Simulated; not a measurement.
# Frequency calculation of SiPH5O2

SiPH5O2, computed with PBE/def2-SVP, RKS.

The geometry was optimised with PBE/def2-SVP.

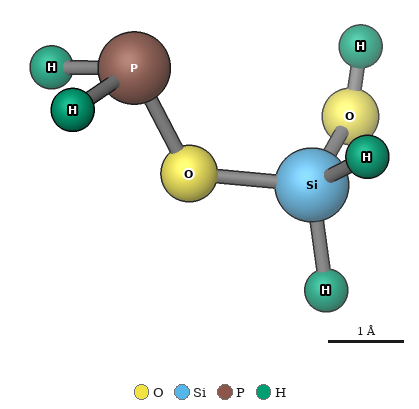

Fig. 1: The input geometry (ball-and-stick view, seen at a tilt).

**Input file**
```yaml
crystal:
  periodic: [false, false, false]
  atoms:
    - symbol: O
      position_ang: [-0.304648, 1.176794, -1.688383]
    - symbol: Si
      position_ang: [0.835910, 0.580660, -0.618680]
    - symbol: O
      position_ang: [0.316042, -0.806909, 0.189881]
    - symbol: P
      position_ang: [-0.959568, -0.837041, 1.297751]
    - symbol: H
      position_ang: [-1.022457, 1.698628, -1.289433]
    - symbol: H
      position_ang: [1.195002, 1.630175, 0.401165]
    - symbol: H
      position_ang: [1.996350, 0.139216, -1.442589]
    - symbol: H
      position_ang: [-0.321788, -1.618996, 2.335421]
    - symbol: H
      position_ang: [-1.646344, -2.008726, 0.797767]
basis:
  gaussian:
    orbitals: def2-SVP
hamiltonian:
  xc: pbe
phonons:
  temperatures: {t_min: 298.15, t_max: 298.15, t_step: 1}
```

Hardware: 1 thread of AMD EPYC (Zen 5), 16 GiB of memory available, shared host.

Command:
```bash
dft run job.yaml --threads 1 --pin off --max-ram 3480MiB --events-out events.jsonl --progress --plain --runs-dir runs
```

**What the program printed**
```
Functional definition: PBE
  name "PBE"
  parameter kappa = 0.804
  parameter beta = 0.06672455060314922
  exchange = pbe_x(kappa = kappa, mu = beta*pi^2/3)
  correlation = pbe_c(beta = beta)
979 factors; their error is unknown
mean field evaluation 1: about -21313.6203 eV, gradient 7.0e1 eV
mean field evaluation 2: about -21268.0753 eV, gradient 1.6e2 eV
mean field evaluation 4: about -21321.7412 eV, gradient 1.6e1 eV
mean field evaluation 8: about -21322.2440 eV, gradient 1.4e-1 eV
mean field evaluation 16: about -21322.1978 eV, gradient 3.8e-5 eV
mean field -21322.19784888 eV, -783.5763182415 hartree, gradient 3.8e-5 eV, S^2 0.000000; 0 other end points of the search recorded, 0 dependent functions left out
the calculation of the forces begins
reference -21322.19788186 eV, -783.5763194536 hartree; 25, 25 occupied and 64, 64 virtual orbitals, 979 factors
these checks for a lower state are left out or cut short: stability, starts, cluster_reference, orbital_swaps, neighbouring_geometries, increment
979 factors; their error is unknown
mean field -21322.19772286 eV, -783.5763136102 hartree, gradient 6.3e-7 eV, S^2 0.000000; 0 other end points of the search recorded, 0 dependent functions left out
[... from here on the field's lines of each further geometry are left out, up to the last ...]
the calculation of the forces begins
reference -21322.19786591 eV, -783.5763188675 hartree; 25, 25 occupied and 64, 64 virtual orbitals, 979 factors
these checks for a lower state are left out or cut short: stability, starts, cluster_reference, orbital_swaps, neighbouring_geometries, increment
979 factors; their error is unknown
mean field -21322.19783482 eV, -783.5763177249 hartree, gradient 9.6e-7 eV, S^2 0.000000; 0 other end points of the search recorded, 0 dependent functions left out
the calculation of the forces begins
reference -21322.19786781 eV, -783.5763189371 hartree; 25, 25 occupied and 64, 64 virtual orbitals, 979 factors
Total energy: -21322.19788186 eV, -783.5763194536 hartree
Atom 0 at    -0.304648     1.176794    -1.688383 Å, force     0.001957     0.000647     0.000668 eV/Å
Atom 1 at     0.835910     0.580660    -0.618680 Å, force    -0.001181     0.000503    -0.001517 eV/Å
Atom 2 at     0.316042    -0.806909     0.189881 Å, force     0.000826     0.000050    -0.000090 eV/Å
Atom 3 at    -0.959568    -0.837041     1.297751 Å, force     0.000183    -0.000073     0.001088 eV/Å
Atom 4 at    -1.022457     1.698628    -1.289433 Å, force    -0.001416    -0.000309    -0.000199 eV/Å
Atom 5 at     1.195002     1.630175     0.401165 Å, force     0.000125    -0.000139     0.000052 eV/Å
Atom 6 at     1.996350     0.139216    -1.442589 Å, force     0.000379    -0.000278    -0.000264 eV/Å
Atom 7 at    -0.321788    -1.618996     2.335421 Å, force    -0.000545    -0.000281     0.000644 eV/Å
Atom 8 at    -1.646344    -2.008726     0.797767 Å, force    -0.000328    -0.000120    -0.000382 eV/Å
Dipole moment:    -0.203347     0.121039     0.227396 e Å
Vibrations: 34.72 92.43 137.29 258.60 322.04 590.72 631.51 739.14 815.83 846.68 871.29 884.15 912.48 937.31 1021.36 1078.03 2148.73 2244.85 2268.42 2280.49 3765.58 cm⁻¹, zero-point energy 1.418481 eV
```

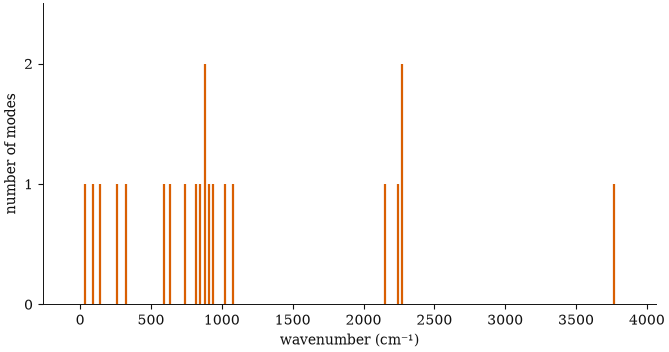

Fig. 2: Harmonic vibrational wavenumbers from the force constants; neighbouring modes closer than 17 cm⁻¹ are counted in one stick. 21 modes from 35 to 3766 cm⁻¹, none imaginary.

**Results in brief**

- outcome: converged
- total energy: −783.576319 hartree
- basis functions: 89
- largest force: 0.002 eV/Å
- zero-point energy: 0.052128 hartree
- dipole moment: 1.58 D
- wavenumbers, lowest and highest: 35 and 3766 cm⁻¹
- wall time: 39 s
- peak memory: 0.13 GiB
